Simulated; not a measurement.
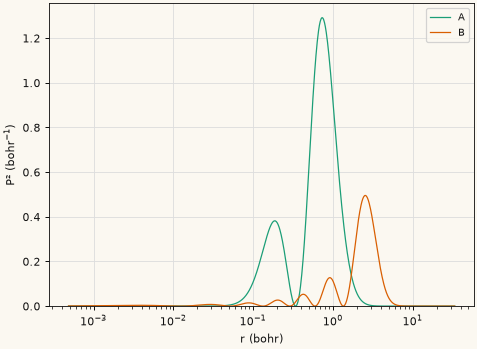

System: a free Rf atom, configuration [Rn] 5f14 6f2 7s2 (6f5/2: 2). Method: Dirac Kohn-Sham, PBEsol, spin-unpolarised, spherical densities, finite nucleus; computed with the in-house radial solver.

```
Z 104
configuration [Rn] 5f14 7s2 6f2
relativity Dirac
functional pbe_sol,pbe_sol
spin unpolarised
j_filling energy
nucleus finite rms 5.9532 fm
c 137.035999084
```

The run was one of a batch (task.json lists them), launched with:
```bash
python run_ks.py task.json out
```

The plot shows the radial probability densities P² (large components) of 5f5/2 and 7s.

### Which curve belongs to which orbital?

A is 5f5/2; B is 7s. 5f5/2: outer maximum at 0.736 bohr, ⟨r⟩ = 0.925 bohr, 1 node, eigenvalue −31.4 eV; 7s: outer maximum at 2.55 bohr, ⟨r⟩ = 2.85 bohr, 6 nodes, eigenvalue −14.2 eV.

Time and hardware: the run behind this needed 0.33 s (wall time) on one thread (processor not recorded).
